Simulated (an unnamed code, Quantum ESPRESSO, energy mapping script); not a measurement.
# MnI2 monolayer: J from the energies of magnetic orders

Aim: the exchange couplings of MnI2 monolayer from the energies of a few collinear orders, and the ordering temperature that they give.

Method: PBE; plane waves, collinear spin, no spin–orbit coupling, in Quantum ESPRESSO 7.5.

## Step 1: The structure

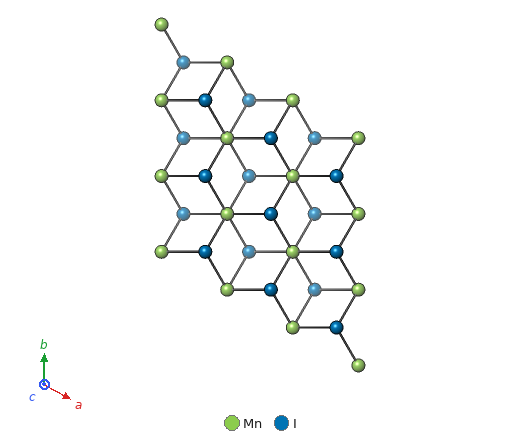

The cell as given, from above (manganese green, iodine blue). 3×3×1 cells are drawn. Some periodic images of atoms are drawn too.

The cell holds 3 atoms: 1 Mn and 2 I. Its edges and angles: a = 4.160 Å, b = 4.160 Å, c = 18.410 Å, α = 90.0°, β = 90.0°, γ = 120.0°. It derives from MnI2. one layer cut from the bulk crystal, unrelaxed, 15 A of vacuum. Vacuum lies along c.

A plain semilocal functional is the cheapest rung. It tends to spread open shells too far. These runs use Quantum ESPRESSO.

## Step 2: Parallel start in cell A (6 atoms)

Each cell gets its own parallel run on the same mesh, so that most of the mesh error cancels in the differences.

The potential files are GBRV's for PBE; pw.x takes the functional from them.

Input file pw.in:

```
&control
  calculation = 'scf'
  prefix = 'pw'
  outdir = './tmp/'
  pseudo_dir = './pseudo/'
  verbosity = 'low'
/
&system
  ibrav = 0
  nat = 6
  ntyp = 2
  ecutwfc = 45
  ecutrho = 360
  nbnd = 46
  occupations = 'smearing'
  smearing = 'fd'
  degauss = 0.00367493
  nspin = 2
  starting_magnetization(1) = 0.3000
/
&electrons
  conv_thr = 1.5e-08
  electron_maxstep = 120
  mixing_beta = 0.3
  mixing_mode = 'plain'
/
ATOMIC_SPECIES
  Mn 54.9380 Mn.upf
  I 126.9045 I.upf
CELL_PARAMETERS angstrom
  4.16000019 0.00000000 0.00000000
  -4.16000018 7.20533168 0.00000000
  0.00000000 0.00000000 18.41000000
ATOMIC_POSITIONS crystal
  Mn 0.00000000 0.00000000 0.50000000
  Mn 0.00000000 0.50000000 0.50000000
  I 0.66666667 0.16666667 0.59261300
  I 0.66666667 0.66666667 0.59261300
  I 0.33333333 0.33333333 0.40738700
  I 0.33333333 0.83333333 0.40738700
K_POINTS automatic
  6 3 1 0 0 0
```

Launch:

```
$ OMP_NUM_THREADS=1 mpirun -n 8 pw.x -nk 4 -in pw.in > pw.out
```

Output:

```text
Program PWSCF v.7.5 starts
[...]
unit-cell volume          =    3723.8975 (a.u.)^3
     number of atoms/cell      =            6
[...]
number of electrons       =        58.00
     number of Kohn-Sham states=           46
     kinetic-energy cutoff     =      45.0000  Ry
     charge density cutoff     =     360.0000  Ry
     scf convergence threshold =      1.5E-08
[...]
Exchange-correlation= SLA  PW   PBE  PBE
[...]
atomic species   magnetization
[...]
4 Sym. Ops., with inversion, found
[...]
number of k points=     8  Fermi-Dirac smearing, width (Ry)=  0.0037
[...]
iteration #  1     ecut=    45.00 Ry     beta= 0.30
[...]
total energy              =    -685.12657387 Ry
     estimated scf accuracy    <       0.38515612 Ry
     total magnetization       =    10.00 Bohr mag/cell
     absolute magnetization    =    10.00 Bohr mag/cell
     iteration #  2     ecut=    45.00 Ry     beta= 0.30
[...]
total energy              =    -685.19849468 Ry
     estimated scf accuracy    <       0.05342886 Ry
     total magnetization       =    10.00 Bohr mag/cell
     absolute magnetization    =    10.00 Bohr mag/cell
     iteration #  3     ecut=    45.00 Ry     beta= 0.30
[...]
total energy              =    -685.21246989 Ry
     estimated scf accuracy    <       0.01527273 Ry
     total magnetization       =    10.00 Bohr mag/cell
     absolute magnetization    =    10.00 Bohr mag/cell
     iteration #  4     ecut=    45.00 Ry     beta= 0.30
[...]
total energy              =    -685.21868694 Ry
     estimated scf accuracy    <       0.00593333 Ry
     total magnetization       =    10.00 Bohr mag/cell
     absolute magnetization    =    10.00 Bohr mag/cell
     iteration #  5     ecut=    45.00 Ry     beta= 0.30
[...]
total energy              =    -685.21930790 Ry
     estimated scf accuracy    <       0.00008226 Ry
     total magnetization       =    10.00 Bohr mag/cell
     absolute magnetization    =    10.00 Bohr mag/cell
     iteration #  6     ecut=    45.00 Ry     beta= 0.30
[...]
total energy              =    -685.21939074 Ry
     estimated scf accuracy    <       0.00003076 Ry
     total magnetization       =    10.00 Bohr mag/cell
     absolute magnetization    =    10.00 Bohr mag/cell
     iteration #  7     ecut=    45.00 Ry     beta= 0.30
[...]
total energy              =    -685.21940570 Ry
     estimated scf accuracy    <       0.00000982 Ry
     total magnetization       =    10.00 Bohr mag/cell
     absolute magnetization    =    10.00 Bohr mag/cell
     iteration #  8     ecut=    45.00 Ry     beta= 0.30
[...]
total energy              =    -685.21940560 Ry
     estimated scf accuracy    <       0.00000237 Ry
     total magnetization       =    10.00 Bohr mag/cell
     absolute magnetization    =    10.00 Bohr mag/cell
     iteration #  9     ecut=    45.00 Ry     beta= 0.30
[...]
total energy              =    -685.21940687 Ry
     estimated scf accuracy    <       0.00000051 Ry
     total magnetization       =    10.00 Bohr mag/cell
     absolute magnetization    =    10.00 Bohr mag/cell
     iteration # 10     ecut=    45.00 Ry     beta= 0.30
[...]
total energy              =    -685.21940718 Ry
     estimated scf accuracy    <       0.00000002 Ry
     total magnetization       =    10.00 Bohr mag/cell
     absolute magnetization    =    10.00 Bohr mag/cell
     iteration # 11     ecut=    45.00 Ry     beta= 0.30
[...]
Magnetic moment per site  (integrated on atomic sphere of radius R)
     atom   1 (R=0.292)  charge= 13.5839  magn=  4.4971
     atom   2 (R=0.292)  charge= 13.5839  magn=  4.4971
     atom   3 (R=0.292)  charge=  4.7176  magn=  0.0976
     atom   4 (R=0.292)  charge=  4.7176  magn=  0.0976
     atom   5 (R=0.292)  charge=  4.7176  magn=  0.0976
     atom   6 (R=0.292)  charge=  4.7176  magn=  0.0976
     End of self-consistent calculation
 ------ SPIN UP ------------
          k = 0.0000 0.0000 0.0000 ( 19039 PWs)   bands (ev):
   -83.2072 -83.2072 -51.9473 -51.9465 -51.9463 -51.9463 -51.9359 -51.9357
   -14.4302 -13.9352 -13.7722 -13.6999  -6.2732  -5.8994  -5.3702  -4.9771
    -4.9771  -4.9454  -4.9136  -4.2700  -4.2700  -4.2465  -4.1258  -3.9818
    -3.9752  -3.9460  -3.6600  -3.3052  -2.5610  -2.5610  -2.1232  -1.9289
    -1.7122  -1.7122   1.0077   1.3553   2.4193   2.8988   3.3229   3.4234
     3.9926   4.0304   4.3598   4.3598   4.4337   4.9558
          k = 0.0000 0.1925 0.0000 ( 19033 PWs)   bands (ev):
   -83.2072 -83.2072 -51.9470 -51.9466 -51.9465 -51.9464 -51.9358 -51.9357
   -14.2957 -13.9852 -13.8652 -13.7310  -5.8362  -5.7335  -5.3524  -5.1489
    -4.9382  -4.9380  -4.9165  -4.4848  -4.3261  -4.3002  -4.2035  -4.1300
    -3.9572  -3.5432  -3.2914  -3.1997  -3.1587  -2.7742  -2.3714  -2.3074
    -1.9036  -1.8096   1.4495   1.9856   2.9956   3.0308   3.5689   3.6395
     3.8993   4.0871   4.3651   4.7563   4.7897   5.0486
          k = 0.1667 0.0962 0.0000 ( 19049 PWs)   bands (ev):
[...]
4.0780   4.0871   4.6937   4.7238   4.7897   4.9529
          k = 0.1667 0.2887 0.0000 ( 18958 PWs)   bands (ev):
[...]
4.3939   4.3939   4.4879   4.4879   5.0108   5.0110
          k = 0.3333 0.1925 0.0000 ( 18984 PWs)   bands (ev):
[...]
4.3651   4.6937   4.7239   4.7562   5.0486   5.1136
          k = 0.3333-0.0000 0.0000 ( 18983 PWs)   bands (ev):
[...]
4.3939   4.4878   5.0104   5.1948   5.3036   5.5192
          k =-0.5000-0.2887 0.0000 ( 18932 PWs)   bands (ev):
[...]
4.0304   4.0304   4.9558   4.9558   5.8114   5.8115
          k =-0.5000-0.0962 0.0000 ( 19000 PWs)   bands (ev):
[...]
4.6937   4.6937   4.7238   4.7238   5.3213   5.3213
 ------ SPIN DOWN ----------
          k = 0.0000 0.0000 0.0000 ( 19039 PWs)   bands (ev):
[...]
4.3700   4.6571   4.6999   5.1032   5.1032   5.6226
          k = 0.0000 0.1925 0.0000 ( 19033 PWs)   bands (ev):
[...]
4.3173   4.4494   4.4626   5.1931   5.1937   5.4594
          k = 0.1667 0.0962 0.0000 ( 19049 PWs)   bands (ev):
[...]
4.4626   4.5213   5.1183   5.1930   5.2417   5.5897
          k = 0.1667 0.2887 0.0000 ( 18958 PWs)   bands (ev):
[...]
4.6633   4.6633   4.9180   4.9180   5.4101   5.4101
          k = 0.3333 0.1925 0.0000 ( 18984 PWs)   bands (ev):
[...]
4.5212   5.1182   5.1940   5.2414   5.4592   5.5346
          k = 0.3333-0.0000 0.0000 ( 18983 PWs)   bands (ev):
[...]
4.6632   4.9180   5.4101   5.4855   5.6092   5.8140
          k =-0.5000-0.2887 0.0000 ( 18932 PWs)   bands (ev):
[...]
4.6999   4.6999   5.6226   5.6226   5.8950   5.8952
          k =-0.5000-0.0962 0.0000 ( 19000 PWs)   bands (ev):
   -78.2255 -78.2255 -47.0761 -47.0761 -47.0754 -47.0754 -47.0616 -47.0616
   -13.6972 -13.6972 -13.5719 -13.5719  -5.5185  -5.5185  -5.0029  -5.0029
    -4.1681  -4.1681  -3.8483  -3.8483  -3.6902  -3.6902  -3.4196  -3.4196
    -0.1663  -0.1663   0.1440   0.1440   0.1896   0.1896   0.5411   0.5411
     0.7655   0.7655   2.6054   2.6054   3.9605   3.9605   4.5212   4.5212
     5.1182   5.1182   5.2414   5.2414   5.5344   5.5344
     the Fermi energy is    -1.0995 ev
!    total energy              =    -685.21940734 Ry
     estimated scf accuracy    <          1.7E-09 Ry
     smearing contrib. (-TS)   =      -0.00000008 Ry
     internal energy E=F+TS    =    -685.21940725 Ry
     The total energy is F=E-TS. E is the sum of the following terms:
     one-electron contribution =   -1630.78894812 Ry
     hartree contribution      =     817.89108969 Ry
     xc contribution           =    -247.00909840 Ry
     ewald contribution        =     374.68754958 Ry
     total magnetization       =    10.00 Bohr mag/cell
     absolute magnetization    =    10.00 Bohr mag/cell
     convergence has been achieved in  11 iterations
=------------------------------------------------------------------------------=
   JOB DONE.
=------------------------------------------------------------------------------=
```

Wall time 73 s (8 MPI ranks of Arm Neoverse V1, shared host); peak memory 2.8 GiB; 9.7 min of CPU time.

Spin moment in the sphere by atom:

| atom | spin moment in the sphere (μB) |
| --- | --- |
| Mn1 | 4.50 |
| Mn2 | 4.50 |
| I3 | 0.10 |
| I4 | 0.10 |
| I5 | 0.10 |
| I6 | 0.10 |

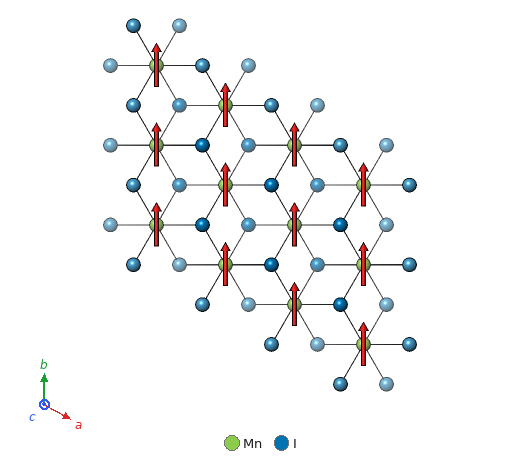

Spin moment in the sphere as arrows, the longest 4.50 μB. Up and down stand for the sign. Arrows give size and sign along the axis of quantisation, drawn up and down the page. 3×1×1 cells are drawn. Some periodic images of atoms are drawn too.

The run ends ferromagnetic.

## Step 3: Compensated +− start in cell A (6 atoms)

This order reverses 4 of the 6 neighbours at 4.16 Å and 4 of the 6 neighbours at 7.21 Å, counted for an average magnetic atom.

pw.in, as its differences from that of step 2:

```diff
@@ -10,6 +10,6 @@
   nat = 6
-  ntyp = 2
+  ntyp = 3
   ecutwfc = 45
   ecutrho = 360
-  nbnd = 46
+  nbnd = 41
   occupations = 'smearing'
@@ -19,2 +19,3 @@
   starting_magnetization(1) = 0.3000
+  starting_magnetization(2) = -0.3000
 /
@@ -27,3 +28,4 @@
 ATOMIC_SPECIES
-  Mn 54.9380 Mn.upf
+  Mn1 54.9380 Mn.upf
+  Mn2 54.9380 Mn.upf
   I 126.9045 I.upf
@@ -34,4 +36,4 @@
 ATOMIC_POSITIONS crystal
-  Mn 0.00000000 0.00000000 0.50000000
-  Mn 0.00000000 0.50000000 0.50000000
+  Mn1 0.00000000 0.00000000 0.50000000
+  Mn2 0.00000000 0.50000000 0.50000000
   I 0.66666667 0.16666667 0.59261300
```

Output:

```text
[banner, memory and clock lines left out]
Program PWSCF v.7.5 starts
[...]
unit-cell volume          =    3723.8975 (a.u.)^3
     number of atoms/cell      =            6
[...]
number of electrons       =        58.00
     number of Kohn-Sham states=           41
     kinetic-energy cutoff     =      45.0000  Ry
     charge density cutoff     =     360.0000  Ry
     scf convergence threshold =      1.5E-08
[...]
Exchange-correlation= SLA  PW   PBE  PBE
[...]
atomic species   magnetization
[...]
4 Sym. Ops., with inversion, found
[...]
number of k points=     8  Fermi-Dirac smearing, width (Ry)=  0.0037
[...]
iteration #  1     ecut=    45.00 Ry     beta= 0.30
[...]
total energy              =    -685.13183793 Ry
     estimated scf accuracy    <       0.37620767 Ry
     total magnetization       =     0.00 Bohr mag/cell
     absolute magnetization    =     9.59 Bohr mag/cell
     iteration #  2     ecut=    45.00 Ry     beta= 0.30
[...]
total energy              =    -685.19938154 Ry
     estimated scf accuracy    <       0.05631102 Ry
     total magnetization       =     0.00 Bohr mag/cell
     absolute magnetization    =     9.42 Bohr mag/cell
     iteration #  3     ecut=    45.00 Ry     beta= 0.30
[...]
total energy              =    -685.21410707 Ry
     estimated scf accuracy    <       0.01531487 Ry
     total magnetization       =     0.00 Bohr mag/cell
     absolute magnetization    =     9.53 Bohr mag/cell
[...]
total energy              =    -685.22088813 Ry
[...]
iteration # 10     ecut=    45.00 Ry     beta= 0.30
[...]
total energy              =    -685.22088838 Ry
     estimated scf accuracy    <       0.00000004 Ry
     total magnetization       =     0.00 Bohr mag/cell
     absolute magnetization    =     9.58 Bohr mag/cell
     iteration # 11     ecut=    45.00 Ry     beta= 0.30
[...]
Magnetic moment per site  (integrated on atomic sphere of radius R)
     atom   1 (R=0.292)  charge= 13.5853  magn=  4.4727
     atom   2 (R=0.292)  charge= 13.5853  magn= -4.4727
     atom   3 (R=0.292)  charge=  4.7166  magn=  0.0286
     atom   4 (R=0.292)  charge=  4.7166  magn= -0.0286
     atom   5 (R=0.292)  charge=  4.7166  magn= -0.0286
     atom   6 (R=0.292)  charge=  4.7166  magn=  0.0286
     End of self-consistent calculation
 ------ SPIN UP ------------
          k = 0.0000 0.0000 0.0000 ( 19039 PWs)   bands (ev):
   -83.1811 -78.2175 -51.9212 -51.9208 -51.9093 -47.0670 -47.0637 -47.0580
   -14.3647 -13.8868 -13.7220 -13.6435  -6.0652  -5.6454  -5.2729  -4.8854
    -4.8828  -4.3251  -4.1913  -4.0284  -3.8672  -3.5755  -3.4239  -3.2504
[...]
4.1850
          k = 0.0000 0.1925 0.0000 ( 19033 PWs)   bands (ev):
[...]
4.0888
          k = 0.1667 0.0962 0.0000 ( 19049 PWs)   bands (ev):
[...]
4.2267
[...]
k = 0.3333-0.0000 0.0000 ( 18983 PWs)   bands (ev):
[...]
k =-0.5000-0.2887 0.0000 ( 18932 PWs)   bands (ev):
[...]
k =-0.5000-0.0962 0.0000 ( 19000 PWs)   bands (ev):
[...]
------ SPIN DOWN ----------
[...]
k = 0.1667 0.2887 0.0000 ( 18958 PWs)   bands (ev):
[...]
k = 0.3333 0.1925 0.0000 ( 18984 PWs)   bands (ev):
[...]
k = 0.3333-0.0000 0.0000 ( 18983 PWs)   bands (ev):
[...]
k =-0.5000-0.2887 0.0000 ( 18932 PWs)   bands (ev):
[...]
4.4003
          k =-0.5000-0.0962 0.0000 ( 19000 PWs)   bands (ev):
[...]
-3.7624  -3.4191  -3.3924  -2.3464  -2.1159  -0.0327   0.0250   0.1894
     0.5459   0.7342   1.6259   2.5711   3.7158   3.7576   4.2791   4.3189
     4.8406
     the Fermi energy is    -1.0751 ev
!    total energy              =    -685.22088852 Ry
     estimated scf accuracy    <          8.4E-09 Ry
     smearing contrib. (-TS)   =      -0.00000001 Ry
     internal energy E=F+TS    =    -685.22088851 Ry
     The total energy is F=E-TS. E is the sum of the following terms:
     one-electron contribution =   -1630.84076226 Ry
     hartree contribution      =     817.93239072 Ry
     xc contribution           =    -247.00006654 Ry
     ewald contribution        =     374.68754958 Ry
     total magnetization       =     0.00 Bohr mag/cell
     absolute magnetization    =     9.58 Bohr mag/cell
     convergence has been achieved in  11 iterations
```

Elapsed: 72 s, on 8 MPI ranks; peak memory 3 GiB; 9.5 min of CPU time.

Spin moment in the sphere by atom:

| atom | spin moment in the sphere (μB) |
| --- | --- |
| Mn1 | 4.47 |
| Mn2 | -4.47 |
| I3 | 0.03 |
| I4 | -0.03 |
| I5 | -0.03 |
| I6 | 0.03 |

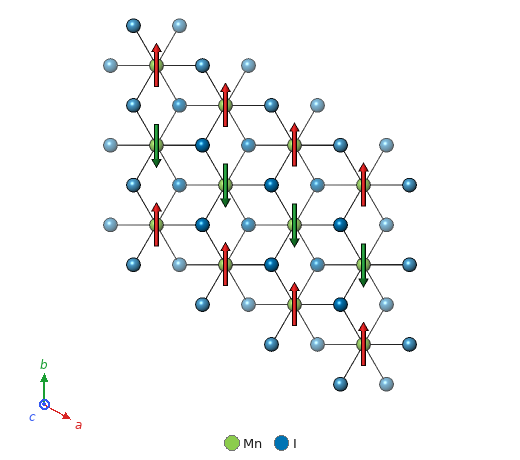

Spin moment in the sphere as arrows, the longest 4.47 μB. Up and down stand for the sign. Arrows give size and sign along the axis of quantisation, drawn up and down the page. The two directions have two colours. 3×1×1 cells are drawn. Some periodic images of atoms are drawn too.

The run ends antiferromagnetic, 10.08 meV a magnetic atom below the parallel order of its cell.

## Step 4: Parallel start in cell B (9 atoms)

A new cell needs its own zero of energy.

Input file pw.in:

```
&control
  calculation = 'scf'
  prefix = 'pw'
  outdir = './tmp/'
  pseudo_dir = './pseudo/'
  verbosity = 'low'
/
&system
  ibrav = 0
  nat = 9
  ntyp = 2
  ecutwfc = 45
  ecutrho = 360
  nbnd = 67
  occupations = 'smearing'
  smearing = 'fd'
  degauss = 0.00367493
  nspin = 2
  starting_magnetization(1) = 0.3000
/
&electrons
  conv_thr = 2.2e-08
  electron_maxstep = 120
  mixing_beta = 0.3
  mixing_mode = 'plain'
/
ATOMIC_SPECIES
  Mn 54.9380 Mn.upf
  I 126.9045 I.upf
CELL_PARAMETERS angstrom
  0.00000000 7.20533168 0.00000000
  -6.24000028 10.80799752 0.00000000
  0.00000000 0.00000000 18.41000000
ATOMIC_POSITIONS crystal
  Mn 0.00000000 0.00000000 0.50000000
  Mn 0.00000000 0.33333333 0.50000000
  Mn 0.00000000 0.66666667 0.50000000
  I 0.66666667 0.66666667 0.59261300
  I 0.66666667 0.00000000 0.59261300
  I 0.66666667 0.33333333 0.59261300
  I 0.33333333 0.00000000 0.40738700
  I 0.33333333 0.33333333 0.40738700
  I 0.33333333 0.66666667 0.40738700
K_POINTS automatic
  6 6 1 0 0 0
```

Launch:

```
$ OMP_NUM_THREADS=1 mpirun -n 8 pw.x -nk 8 -in pw.in > pw.out
```

Output:

```text
[banner, memory and clock lines left out]
Program PWSCF v.7.5 starts
[...]
unit-cell volume          =    5585.8462 (a.u.)^3
     number of atoms/cell      =            9
[...]
number of electrons       =        87.00
     number of Kohn-Sham states=           67
     kinetic-energy cutoff     =      45.0000  Ry
     charge density cutoff     =     360.0000  Ry
[...]
internal energy E=F+TS    =   -1027.82941353 Ry
     The total energy is F=E-TS. E is the sum of the following terms:
     one-electron contribution =   -2446.18485383 Ry
     hartree contribution      =    1226.83665641 Ry
     xc contribution           =    -370.51254117 Ry
     ewald contribution        =     562.03132506 Ry
     total magnetization       =    15.00 Bohr mag/cell
     absolute magnetization    =    15.00 Bohr mag/cell
     convergence has been achieved in  11 iterations
[key lines of the parts left out:]
!    total energy              =   -1027.82941361 Ry
the Fermi energy is    -1.1026 ev
```

The job ended after 4.3 min (8 MPI ranks; peak memory 10 GiB).

The run ends ferromagnetic. For each magnetic atom its energy differs from the parallel run of the first cell by -1.37 meV, an error that one common reference would have brought in.

## Step 5: Run 4 (uncompensated ++−; cell B, 9 atoms)

This order reverses 4 of the 6 neighbours at 4.16 Å and 0 of the 6 neighbours at 7.21 Å, counted for an average magnetic atom.

pw.in, as its differences from that of step 4:

```diff
@@ -10,6 +10,6 @@
   nat = 9
-  ntyp = 2
+  ntyp = 3
   ecutwfc = 45
   ecutrho = 360
-  nbnd = 67
+  nbnd = 62
   occupations = 'smearing'
@@ -19,2 +19,3 @@
   starting_magnetization(1) = 0.3000
+  starting_magnetization(2) = -0.3000
 /
@@ -27,3 +28,4 @@
 ATOMIC_SPECIES
-  Mn 54.9380 Mn.upf
+  Mn1 54.9380 Mn.upf
+  Mn2 54.9380 Mn.upf
   I 126.9045 I.upf
@@ -34,5 +36,5 @@
 ATOMIC_POSITIONS crystal
-  Mn 0.00000000 0.00000000 0.50000000
-  Mn 0.00000000 0.33333333 0.50000000
-  Mn 0.00000000 0.66666667 0.50000000
+  Mn1 0.00000000 0.00000000 0.50000000
+  Mn1 0.00000000 0.33333333 0.50000000
+  Mn2 0.00000000 0.66666667 0.50000000
   I 0.66666667 0.66666667 0.59261300
```

Output:

```text
[banner, memory and clock lines left out]
Program PWSCF v.7.5 starts
[...]
unit-cell volume          =    5585.8462 (a.u.)^3
     number of atoms/cell      =            9
[...]
number of electrons       =        87.00
     number of Kohn-Sham states=           62
     kinetic-energy cutoff     =      45.0000  Ry
     charge density cutoff     =     360.0000  Ry
[...]
internal energy E=F+TS    =   -1027.83190171 Ry
     The total energy is F=E-TS. E is the sum of the following terms:
     one-electron contribution =   -2446.26868797 Ry
     hartree contribution      =    1226.90363240 Ry
     xc contribution           =    -370.49817119 Ry
     ewald contribution        =     562.03132506 Ry
     total magnetization       =     5.00 Bohr mag/cell
     absolute magnetization    =    14.36 Bohr mag/cell
     convergence has been achieved in  11 iterations
[key lines of the parts left out:]
!    total energy              =   -1027.83190172 Ry
the Fermi energy is    -1.0740 ev
```

Wall time 4.1 min (8 MPI ranks); peak memory 9.7 GiB.

The run ends ferrimagnetic, 11.28 meV a magnetic atom below the parallel order of its cell.

(Part 1 of 2 ends here.)

[Logs and program files are shortened in this print: banners, set-up blocks, solver, clock and traceback lines can be left out without a mark of their own.]

[Logs are printed without paths, hosts, clocks, repeated set-up lines and the standing remarks that a program may print on its own settings, such as how far it seeks lower states.]

[Hosts, paths, dates, database ids (printed as entryN), source tags and the programs' standing remarks are cut or masked in the printed files.]

[Where a cell is said to come from a database of computed structures, the database is the Materials Project.]
